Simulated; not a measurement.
## CH6O2Si: molecular dynamics (part 1 of 2)

CH6O2Si (disordered cell, 30 atoms in the cell), computed with DFT PBE, scalar-relativistic, plane waves, PAW, no spin polarisation.

It belongs to a series of runs on one base structure; here: dynamics from the last frame of the run before.

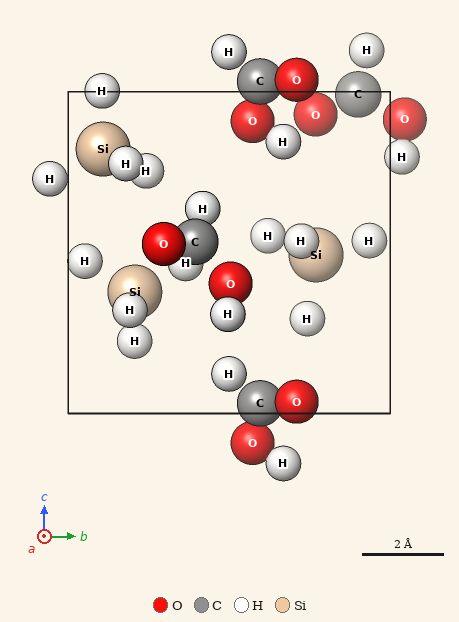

Figure 1. The starting structure (spheres-only view of the cell of the calculation, along the a axis).

**Input file**
```yaml
accuracy: low
crystal:
  lattice:
    - [7.997395, 0.0, 0.0]
    - [0.0, 7.997395, 0.0]
    - [0.0, 0.0, 7.997395]
  atoms:
    - { symbol: O, position: [0.46299683, 0.5723441, -0.09166093] }
    - { symbol: C, position: [0.58204158, 0.59566342, 0.0314298] }
    - { symbol: O, position: [0.67648415, 0.70919671, 0.03678556] }
    - { symbol: H, position: [0.47593862, 0.66805947, -0.15524095] }
    - { symbol: H, position: [0.57413695, 0.4989892, 0.12296459] }
    - { symbol: O, position: [0.80682483, 0.50409436, 0.40382926] }
    - { symbol: C, position: [0.84203539, 0.3942453, 0.53340467] }
    - { symbol: O, position: [0.95802667, 0.29649208, 0.52658694] }
    - { symbol: H, position: [0.87843798, 0.49560527, 0.30833014] }
    - { symbol: H, position: [0.76590114, 0.41730854, 0.63653023] }
    - { symbol: O, position: [0.04691543, 1.04509293, -0.08644393] }
    - { symbol: C, position: [0.07457625, 0.90043747, -0.0086168] }
    - { symbol: O, position: [0.11120482, 0.76813596, -0.07121357] }
    - { symbol: H, position: [0.06573158, 1.03627236, -0.20267494] }
    - { symbol: H, position: [0.06729534, 0.92648401, 0.12793013] }
    - { symbol: Si, position: [0.50262785, 0.10787426, 0.8215101] }
    - { symbol: H, position: [0.48889243, 0.10509025, 1.00221891] }
    - { symbol: H, position: [0.66409788, 0.17836262, 0.77657905] }
    - { symbol: H, position: [0.47056366, -0.05725769, 0.72919713] }
    - { symbol: H, position: [0.37072903, 0.24246392, 0.75375368] }
    - { symbol: Si, position: [0.14097285, 0.76945068, 0.49267478] }
    - { symbol: H, position: [0.31103939, 0.72401369, 0.53554204] }
    - { symbol: H, position: [0.12894098, 0.74262547, 0.29478893] }
    - { symbol: H, position: [0.04950237, 0.62031439, 0.55223292] }
    - { symbol: H, position: [0.0736604, 0.93518886, 0.53731988] }
    - { symbol: Si, position: [0.33627259, 0.20642565, 0.3772758] }
    - { symbol: H, position: [0.31025207, 0.3641108, 0.46620679] }
    - { symbol: H, position: [0.29738657, 0.05149577, 0.47342369] }
    - { symbol: H, position: [0.23126045, 0.20577553, 0.22514129] }
    - { symbol: H, position: [0.51217865, 0.19139312, 0.32107025] }
basis:
  ecutwfc: 420.0
kpoints:
  mp_grid: { grid: [1, 1, 1] }
hamiltonian:
  xc: pbe
scf:
  occupations: { method: fermi_dirac, width: 0.02 }
  lower_state_search: "off"
md:
  timestep: 0.75
  n_steps: 400
  ensemble: npt_langevin
  temperature: 350.0
  initial_velocities: maxwell_boltzmann
  seed: 352980
  friction: 0.02
  pressure: 0.0
  fix_cell: [shape]
```

Run as:
```bash
dft run input.yaml --threads 1 --pin off --max-ram 3072MiB --backend cpu --events-out ev --progress --plain --runs-dir out
```

**What the program printed**
```
Warning: md: disabling space-group detection — thermal motion breaks the input geometry's symmetry, so no spatial operation reduces the k-mesh or symmetrises the density; time reversal is kept, so that k and −k are solved as one point where they differ and the mesh holds both, and exact exchange and, on two spinor components, a DFT+U term hold to it where the run has them: on two components no moment then forms, and a state that bears one, which a typed moment (crystal.atoms[].spin; refused beside efield: under a hybrid functional) reaches, can lie lower, under hf by electronvolts; crystal.symmetry.detect: false (a key that needs symmetry detection or time reversal refuses this as the deck is read) with time_reversal: false beside it drops time reversal too
Engine: dft, x86_64-unknown-linux-gnu
Pseudopotentials: kind: paw
Pseudopotential: O, paw, valence charge 6, recommended cutoff 420 eV (normal), O.paw
Pseudopotential: C, paw, valence charge 4, recommended cutoff 420 eV (normal), C.paw
Pseudopotential: H, paw, valence charge 1, recommended cutoff 420 eV (normal), H.paw
Pseudopotential: Si, paw, valence charge 4, recommended cutoff 420 eV (normal), Si.paw
Functional definition: PBE
  parameter kappa = 0.804
  parameter beta = 0.06672455060314922
  exchange = pbe_x(kappa = kappa, mu = beta*pi^2/3)
  correlation = pbe_c(beta = beta)
Crystal: 30 atoms, lattice volume = 511.500 Å³
Basis set: ecut = 420 eV (smoothed over ±5.7 %; plane waves to 448.5 eV, density to 1794.0 eV), 11067 PW (Γ), exchange–correlation on 120×120×120 points (8 copies of the dense FFT grid, shifted against one another)
Bands: 69, of which v1, the nominal top of the filled ones, is band 39 counted from 1 (38 counted from 0)
Symmetry: 1 space group operations
k-points: 1
Non-local potential: O, projectors of the file, l = 0: 2, l = 1: 2, l = 2: 1
Non-local potential: C, projectors of the file, l = 0: 2, l = 1: 2, l = 2: 1
Non-local potential: H, projectors of the file, l = 0: 2, l = 1: 1
Non-local potential: Si, projectors of the file, l = 0: 2, l = 1: 2, l = 2: 2
PAW form: soft (Blöchl's): semilocal exchange-correlation on the pseudo side does not see the compensation charge
PAW one-centre angular grid: O, 110 points (default); XC on 64 Gauss nodes
PAW one-centre angular grid: C, 110 points (default); XC on 64 Gauss nodes
PAW one-centre angular grid: H, 110 points (default); XC on 64 Gauss nodes
PAW one-centre angular grid: Si, 110 points (default); XC on 64 Gauss nodes
Initial density: superposition of atomic densities (neutral atoms: chi_scale 0, normalization atom), corrected by the library's trained network
Initial wavefunctions: pseudopotential atomic-orbital guess
Functional: x = pbe(κ = 0.804, μ = 0.2195149727645171), c = pbe(β = 0.06672455060314922)
SCF iter   1: F=—  HF=-6346.827111 eV  |F-HF|=—  |Δ(HF+E_count)|=         —  Δρ=3.14e-3  dr2=6.26e-2  ethr=1.77e-3  ⟨swp⟩=6.0  Hψ=330  notcnv=0  defer=15
preconditioner: auto → Resta (q_TF=auto, 1.994 Å⁻¹)  ε∞=2.3  [insulator: Δε(μ)=4.969 eV  Ē_g=11.729 eV  σ=0.020 eV  W_gap=1.00  n_scr=80 (ndim 8)  ℏωp=13.3 eV  f_vac=0.320  D(μ)=0.00/eV (n_scr^D=0)  ε∞_Penn≈2.3  vacuum switching on, ρ_ref=1.0e-2 e/Å³]
SCF iter   2: F=—  HF=-6346.825066 eV  |F-HF|=—  |Δ(HF+E_count)|=   2.05e-3  Δρ=1.90e-3  dr2=1.46e-2  ethr=8.02e-5  ⟨swp⟩=2.0  Hψ=116  notcnv=0  defer=26
SCF iter   3: F=—  HF=-6346.825996 eV  |F-HF|=—  |Δ(HF+E_count)|=   9.31e-4  Δρ=9.25e-4  dr2=4.69e-3  ethr=1.88e-5  ⟨swp⟩=2.0  Hψ=82  notcnv=0  defer=26
SCF iter   4: F=—  HF=-6346.825685 eV  |F-HF|=—  |Δ(HF+E_count)|=   3.12e-4  Δρ=2.50e-4  dr2=3.05e-4  ethr=6.02e-6  ⟨swp⟩=2.0  Hψ=82  notcnv=0  defer=26
SCF iter   5: F=—  HF=-6346.825767 eV  |F-HF|=—  |Δ(HF+E_count)|=   8.28e-5  Δρ=1.29e-4  dr2=6.86e-5  ethr=3.90e-7  ⟨swp⟩=2.0  Hψ=80  notcnv=0  defer=26
SCF iter   6: F=—  HF=-6346.825805 eV  |F-HF|=—  |Δ(HF+E_count)|=   3.75e-5  Δρ=3.08e-5  dr2=3.70e-6  ethr=8.79e-8  ⟨swp⟩=2.0  Hψ=80  notcnv=0  defer=26
SCF iter   7: F=—  HF=-6346.826159 eV  |F-HF|=—  |Δ(HF+E_count)|=   3.54e-4  Δρ=1.80e-5  dr2=1.33e-6  ethr=4.74e-9  ⟨swp⟩=2.0  Hψ=80  notcnv=0  defer=26
SCF iter   8: F=—  HF=-6346.826159 eV  |F-HF|=—  |Δ(HF+E_count)|=  1.02e-10  Δρ=6.46e-6  dr2=1.69e-7  ethr=1.71e-9  ⟨swp⟩=2.0  Hψ=80  notcnv=0  defer=26
SCF iter   9: F=-6346.826159 eV  HF=-6346.826159 eV  |F-HF|=6.40e-9  |Δ(HF+E_count)|=   2.56e-8  Δρ=1.49e-6  dr2=8.77e-9  ethr=3.85e-11  ⟨swp⟩=5.0  Hψ=216  notcnv=0
SCF 1 converged in 9 iterations: F = -6346.826159 eV  dr2 = 8.77e-9
  greatest PAW one-centre occupation: 0.881 electrons in one spin orbital (limit 2), on the O atom at site 2 (counted from 0), in its partial waves of l = 0
md step     0: t =     0.00 fs  T =   338.3 K  F+E_penalty+E_count = -6346.82615917 eV  E_kin = 1.311989 eV  conserved = -6345.70229274 eV  P_inst = 1.6985 GPa  V = 511.5000 Å³  selection 1  (9 SCF iters)
Crystal: 30 atoms, lattice volume = 511.542 Å³
Initial density: handed on by an earlier stage of this run
Initial wavefunctions: those handed on with the density
iter 1 solved again at ethr=4.62e-5 eV; its pass at ethr=3.10e-3 eV (dr2=3.61e-2 eV) is discarded
SCF iter   1: F=—  HF=-6346.900067 eV  |F-HF|=—  |Δ(HF+E_count)|=         —  Δρ=3.47e-3  dr2=3.81e-2  ethr=4.62e-5  ⟨swp⟩=6.0  Hψ=349  notcnv=0
preconditioner: auto → Resta (q_TF=auto, 1.994 Å⁻¹)  ε∞=2.3  [insulator: Δε(μ)=4.768 eV  Ē_g=11.709 eV  σ=0.020 eV  W_gap=1.00  n_scr=80 (ndim 8)  ℏωp=13.3 eV  f_vac=0.313  D(μ)=0.00/eV (n_scr^D=0)  ε∞_Penn≈2.3]
SCF iter   2: F=—  HF=-6346.892722 eV  |F-HF|=—  |Δ(HF+E_count)|=   7.35e-3  Δρ=1.69e-3  dr2=7.94e-3  ethr=4.62e-5  ⟨swp⟩=4.0  Hψ=136  notcnv=0
SCF iter   3: F=—  HF=-6346.891772 eV  |F-HF|=—  |Δ(HF+E_count)|=   9.50e-4  Δρ=8.28e-4  dr2=2.38e-3  ethr=1.02e-5  ⟨swp⟩=2.0  Hψ=133  notcnv=0
SCF iter   4: F=—  HF=-6346.891409 eV  |F-HF|=—  |Δ(HF+E_count)|=   3.63e-4  Δρ=1.74e-4  dr2=1.29e-4  ethr=3.05e-6  ⟨swp⟩=2.0  Hψ=103  notcnv=0
SCF iter   5: F=—  HF=-6346.891392 eV  |F-HF|=—  |Δ(HF+E_count)|=   1.71e-5  Δρ=6.49e-5  dr2=2.23e-5  ethr=1.65e-7  ⟨swp⟩=2.0  Hψ=108  notcnv=0
SCF iter   6: F=—  HF=-6346.891799 eV  |F-HF|=—  |Δ(HF+E_count)|=   4.06e-4  Δρ=1.69e-5  dr2=2.65e-6  ethr=2.86e-8  ⟨swp⟩=2.0  Hψ=94  notcnv=0
SCF iter   7: F=—  HF=-6346.891799 eV  |F-HF|=—  |Δ(HF+E_count)|=   7.64e-7  Δρ=1.56e-5  dr2=1.20e-6  ethr=3.40e-9  ⟨swp⟩=2.0  Hψ=106  notcnv=0
SCF iter   8: F=—  HF=-6346.891799 eV  |F-HF|=—  |Δ(HF+E_count)|=   1.94e-7  Δρ=4.16e-6  dr2=9.57e-8  ethr=1.54e-9  ⟨swp⟩=2.0  Hψ=106  notcnv=0
SCF iter   9: F=-6346.891799 eV  HF=-6346.891799 eV  |F-HF|=2.40e-9  |Δ(HF+E_count)|=   8.33e-9  Δρ=1.07e-6  dr2=7.31e-9  ethr=3.85e-11  ⟨swp⟩=5.0  Hψ=202  notcnv=0
SCF 2 converged in 9 iterations: F = -6346.891799 eV  dr2 = 7.31e-9
md step     1: t =     0.75 fs  T =   323.6 K  F+E_penalty+E_count = -6346.89179907 eV  E_kin = 1.254948 eV  conserved = -6345.70597570 eV  P_inst = 1.5885 GPa  V = 511.5417 Å³  selection 1  (9 SCF iters)
[... from here on the SCF iterations and repeated set-up lines of each step are left out, up to the last step ...]
md step     2: t =     1.50 fs  T =   352.5 K  F+E_penalty+E_count = -6346.95025656 eV  E_kin = 1.366826 eV  conserved = -6345.70988622 eV  P_inst = 1.2617 GPa  V = 511.7162 Å³  selection 1  (9 SCF iters)
md step     3: t =     2.25 fs  T =   340.6 K  F+E_penalty+E_count = -6346.94454302 eV  E_kin = 1.320675 eV  conserved = -6345.70717648 eV  P_inst = 0.7984 GPa  V = 511.9853 Å³  selection 1  (9 SCF iters)
md step     4: t =     3.00 fs  T =   344.5 K  F+E_penalty+E_count = -6346.88753663 eV  E_kin = 1.335918 eV  conserved = -6345.70358627 eV  P_inst = 0.3867 GPa  V = 512.2341 Å³  selection 1  (9 SCF iters)
md step     5: t =     3.75 fs  T =   334.2 K  F+E_penalty+E_count = -6346.83595566 eV  E_kin = 1.296094 eV  conserved = -6345.70012047 eV  P_inst = 0.0760 GPa  V = 512.4357 Å³  selection 1  (7 SCF iters)
md step     6: t =     4.50 fs  T =   349.2 K  F+E_penalty+E_count = -6346.82984778 eV  E_kin = 1.354315 eV  conserved = -6345.70065527 eV  P_inst = -0.0933 GPa  V = 512.6036 Å³  selection 1  (7 SCF iters)
md step     7: t =     5.25 fs  T =   343.1 K  F+E_penalty+E_count = -6346.86264634 eV  E_kin = 1.330646 eV  conserved = -6345.70252807 eV  P_inst = -0.1385 GPa  V = 512.7570 Å³  selection 1  (7 SCF iters)
md step     8: t =     6.00 fs  T =   347.2 K  F+E_penalty+E_count = -6346.89854718 eV  E_kin = 1.346298 eV  conserved = -6345.70661291 eV  P_inst = 0.0039 GPa  V = 512.8346 Å³  selection 1  (7 SCF iters)
md step     9: t =     6.75 fs  T =   333.3 K  F+E_penalty+E_count = -6346.89232945 eV  E_kin = 1.292281 eV  conserved = -6345.70844633 eV  P_inst = 0.2949 GPa  V = 512.8859 Å³  selection 1  (7 SCF iters)
md step    10: t =     7.50 fs  T =   296.7 K  F+E_penalty+E_count = -6346.82755423 eV  E_kin = 1.150559 eV  conserved = -6345.70340315 eV  P_inst = 0.6425 GPa  V = 513.0029 Å³  selection 1  (9 SCF iters)
md step    11: t =     8.25 fs  T =   280.5 K  F+E_penalty+E_count = -6346.75604600 eV  E_kin = 1.087694 eV  conserved = -6345.69914138 eV  P_inst = 0.9333 GPa  V = 513.1691 Å³  selection 1  (8 SCF iters)
md step    12: t =     9.00 fs  T =   270.3 K  F+E_penalty+E_count = -6346.74335322 eV  E_kin = 1.048008 eV  conserved = -6345.69851710 eV  P_inst = 1.0754 GPa  V = 513.3752 Å³  selection 1  (7 SCF iters)
md step    13: t =     9.75 fs  T =   289.3 K  F+E_penalty+E_count = -6346.80452944 eV  E_kin = 1.121820 eV  conserved = -6345.70452221 eV  P_inst = 1.0421 GPa  V = 513.6509 Å³  selection 1  (7 SCF iters)
md step    14: t =    10.50 fs  T =   307.0 K  F+E_penalty+E_count = -6346.87778469 eV  E_kin = 1.190665 eV  conserved = -6345.70618470 eV  P_inst = 0.8513 GPa  V = 513.9948 Å³  selection 1  (8 SCF iters)
md step    15: t =    11.25 fs  T =   320.9 K  F+E_penalty+E_count = -6346.91637235 eV  E_kin = 1.244327 eV  conserved = -6345.70309950 eV  P_inst = 0.6016 GPa  V = 514.3595 Å³  selection 1  (7 SCF iters)
md step    16: t =    12.00 fs  T =   328.0 K  F+E_penalty+E_count = -6346.94677148 eV  E_kin = 1.271898 eV  conserved = -6345.69959654 eV  P_inst = 0.3412 GPa  V = 514.7639 Å³  selection 1  (8 SCF iters)
md step    17: t =    12.75 fs  T =   340.0 K  F+E_penalty+E_count = -6347.01602931 eV  E_kin = 1.318271 eV  conserved = -6345.70228035 eV  P_inst = 0.1205 GPa  V = 515.2059 Å³  selection 1  (7 SCF iters)
md step    18: t =    13.50 fs  T =   375.9 K  F+E_penalty+E_count = -6347.10123143 eV  E_kin = 1.457614 eV  conserved = -6345.70357369 eV  P_inst = 0.0301 GPa  V = 515.7058 Å³  selection 1  (7 SCF iters)
md step    19: t =    14.25 fs  T =   371.8 K  F+E_penalty+E_count = -6347.16377088 eV  E_kin = 1.441723 eV  conserved = -6345.70350172 eV  P_inst = 0.0482 GPa  V = 516.2589 Å³  selection 1  (7 SCF iters)
md step    20: t =    15.00 fs  T =   384.4 K  F+E_penalty+E_count = -6347.18383838 eV  E_kin = 1.490451 eV  conserved = -6345.70455291 eV  P_inst = 0.1956 GPa  V = 516.8350 Å³  selection 1  (9 SCF iters)
md step    21: t =    15.75 fs  T =   384.5 K  F+E_penalty+E_count = -6347.15494277 eV  E_kin = 1.490957 eV  conserved = -6345.70242301 eV  P_inst = 0.4369 GPa  V = 517.3806 Å³  selection 1  (7 SCF iters)
md step    22: t =    16.50 fs  T =   380.5 K  F+E_penalty+E_count = -6347.09267502 eV  E_kin = 1.475332 eV  conserved = -6345.70232709 eV  P_inst = 0.7448 GPa  V = 517.8580 Å³  selection 1  (7 SCF iters)
md step    23: t =    17.25 fs  T =   344.0 K  F+E_penalty+E_count = -6347.01288967 eV  E_kin = 1.333944 eV  conserved = -6345.69924124 eV  P_inst = 1.0245 GPa  V = 518.3756 Å³  selection 1  (7 SCF iters)
md step    24: t =    18.00 fs  T =   335.9 K  F+E_penalty+E_count = -6346.95419987 eV  E_kin = 1.302604 eV  conserved = -6345.69860537 eV  P_inst = 1.2413 GPa  V = 518.9669 Å³  selection 1  (7 SCF iters)
md step    25: t =    18.75 fs  T =   319.5 K  F+E_penalty+E_count = -6346.94217319 eV  E_kin = 1.238999 eV  conserved = -6345.69777013 eV  P_inst = 1.3002 GPa  V = 519.5384 Å³  selection 1  (7 SCF iters)
md step    26: t =    19.50 fs  T =   319.9 K  F+E_penalty+E_count = -6346.98565909 eV  E_kin = 1.240482 eV  conserved = -6345.69966458 eV  P_inst = 1.1721 GPa  V = 520.0958 Å³  selection 1  (7 SCF iters)
md step    27: t =    20.25 fs  T =   334.1 K  F+E_penalty+E_count = -6347.04876239 eV  E_kin = 1.295679 eV  conserved = -6345.70134740 eV  P_inst = 0.9299 GPa  V = 520.6956 Å³  selection 1  (7 SCF iters)
md step    28: t =    21.00 fs  T =   346.6 K  F+E_penalty+E_count = -6347.08813722 eV  E_kin = 1.343980 eV  conserved = -6345.70337159 eV  P_inst = 0.6508 GPa  V = 521.2482 Å³  selection 1  (8 SCF iters)
md step    29: t =    21.75 fs  T =   352.8 K  F+E_penalty+E_count = -6347.07617684 eV  E_kin = 1.368222 eV  conserved = -6345.70371864 eV  P_inst = 0.3563 GPa  V = 521.7231 Å³  selection 1  (7 SCF iters)
md step    30: t =    22.50 fs  T =   347.0 K  F+E_penalty+E_count = -6347.02384180 eV  E_kin = 1.345594 eV  conserved = -6345.69905705 eV  P_inst = 0.0669 GPa  V = 522.2083 Å³  selection 1  (9 SCF iters)
md step    31: t =    23.25 fs  T =   348.9 K  F+E_penalty+E_count = -6347.00505269 eV  E_kin = 1.352954 eV  conserved = -6345.69744222 eV  P_inst = -0.1864 GPa  V = 522.6553 Å³  selection 1  (8 SCF iters)
md step    32: t =    24.00 fs  T =   351.3 K  F+E_penalty+E_count = -6347.04475255 eV  E_kin = 1.362256 eV  conserved = -6345.69899252 eV  P_inst = -0.3693 GPa  V = 522.9874 Å³  selection 1  (7 SCF iters)
md step    33: t =    24.75 fs  T =   355.8 K  F+E_penalty+E_count = -6347.10083100 eV  E_kin = 1.379835 eV  conserved = -6345.70287165 eV  P_inst = -0.4511 GPa  V = 523.3138 Å³  selection 1  (7 SCF iters)
md step    34: t =    25.50 fs  T =   374.6 K  F+E_penalty+E_count = -6347.11884157 eV  E_kin = 1.452669 eV  conserved = -6345.70431531 eV  P_inst = -0.4152 GPa  V = 523.6451 Å³  selection 1  (7 SCF iters)
md step    35: t =    26.25 fs  T =   375.9 K  F+E_penalty+E_count = -6347.09073604 eV  E_kin = 1.457835 eV  conserved = -6345.70346023 eV  P_inst = -0.3035 GPa  V = 523.9165 Å³  selection 1  (8 SCF iters)
md step    36: t =    27.00 fs  T =   386.6 K  F+E_penalty+E_count = -6347.03603113 eV  E_kin = 1.499178 eV  conserved = -6345.70211674 eV  P_inst = -0.1584 GPa  V = 524.1596 Å³  selection 1  (7 SCF iters)
md step    37: t =    27.75 fs  T =   369.3 K  F+E_penalty+E_count = -6346.97961703 eV  E_kin = 1.431914 eV  conserved = -6345.69908777 eV  P_inst = -0.0784 GPa  V = 524.3631 Å³  selection 1  (8 SCF iters)
md step    38: t =    28.50 fs  T =   363.4 K  F+E_penalty+E_count = -6346.97685353 eV  E_kin = 1.409285 eV  conserved = -6345.69851788 eV  P_inst = -0.0661 GPa  V = 524.5466 Å³  selection 1  (7 SCF iters)
md step    39: t =    29.25 fs  T =   382.1 K  F+E_penalty+E_count = -6347.02499534 eV  E_kin = 1.481645 eV  conserved = -6345.70341194 eV  P_inst = -0.1181 GPa  V = 524.7922 Å³  selection 1  (7 SCF iters)
md step    40: t =    30.00 fs  T =   388.8 K  F+E_penalty+E_count = -6347.06591811 eV  E_kin = 1.507649 eV  conserved = -6345.70529527 eV  P_inst = -0.1909 GPa  V = 524.9961 Å³  selection 1  (9 SCF iters)
md step    41: t =    30.75 fs  T =   390.0 K  F+E_penalty+E_count = -6347.07229287 eV  E_kin = 1.512430 eV  conserved = -6345.70620362 eV  P_inst = -0.1898 GPa  V = 525.1099 Å³  selection 1  (7 SCF iters)
md step    42: t =    31.50 fs  T =   370.7 K  F+E_penalty+E_count = -6347.03671756 eV  E_kin = 1.437351 eV  conserved = -6345.70515187 eV  P_inst = -0.0585 GPa  V = 525.1340 Å³  selection 1  (8 SCF iters)
md step    43: t =    32.25 fs  T =   386.5 K  F+E_penalty+E_count = -6346.96894046 eV  E_kin = 1.498864 eV  conserved = -6345.70358252 eV  P_inst = 0.2457 GPa  V = 525.0491 Å³  selection 1  (7 SCF iters)
md step    44: t =    33.00 fs  T =   377.0 K  F+E_penalty+E_count = -6346.89285938 eV  E_kin = 1.462103 eV  conserved = -6345.69990587 eV  P_inst = 0.5958 GPa  V = 524.9371 Å³  selection 1  (7 SCF iters)
md step    45: t =    33.75 fs  T =   365.4 K  F+E_penalty+E_count = -6346.86138173 eV  E_kin = 1.417054 eV  conserved = -6345.69914432 eV  P_inst = 0.9412 GPa  V = 524.8402 Å³  selection 1  (7 SCF iters)
md step    46: t =    34.50 fs  T =   384.7 K  F+E_penalty+E_count = -6346.88473110 eV  E_kin = 1.491695 eV  conserved = -6345.70228933 eV  P_inst = 1.2210 GPa  V = 524.8163 Å³  selection 1  (7 SCF iters)
md step    47: t =    35.25 fs  T =   367.3 K  F+E_penalty+E_count = -6346.90952624 eV  E_kin = 1.424376 eV  conserved = -6345.70564420 eV  P_inst = 1.3353 GPa  V = 524.8431 Å³  selection 1  (7 SCF iters)
md step    48: t =    36.00 fs  T =   346.9 K  F+E_penalty+E_count = -6346.88278879 eV  E_kin = 1.345024 eV  conserved = -6345.70505959 eV  P_inst = 1.3585 GPa  V = 524.8700 Å³  selection 1  (7 SCF iters)
md step    49: t =    36.75 fs  T =   334.4 K  F+E_penalty+E_count = -6346.80702617 eV  E_kin = 1.296684 eV  conserved = -6345.70010028 eV  P_inst = 1.3082 GPa  V = 524.9246 Å³  selection 1  (7 SCF iters)
md step    50: t =    37.50 fs  T =   303.3 K  F+E_penalty+E_count = -6346.75508256 eV  E_kin = 1.175987 eV  conserved = -6345.69592940 eV  P_inst = 1.1028 GPa  V = 525.0137 Å³  selection 1  (9 SCF iters)
md step    51: t =    38.25 fs  T =   307.1 K  F+E_penalty+E_count = -6346.78467678 eV  E_kin = 1.190768 eV  conserved = -6345.69665672 eV  P_inst = 0.7851 GPa  V = 525.1473 Å³  selection 1  (6 SCF iters)
md step    52: t =    39.00 fs  T =   344.7 K  F+E_penalty+E_count = -6346.88044190 eV  E_kin = 1.336790 eV  conserved = -6345.70255441 eV  P_inst = 0.4107 GPa  V = 525.3262 Å³  selection 1  (7 SCF iters)
```

The PBE dynamics run behind this (30 atoms in its input) took 18 min of wall time on one thread of Intel Xeon Platinum 8488C (Sapphire Rapids), with a peak memory of 0.69 GiB. The host was shared with other jobs. The program was a development build.
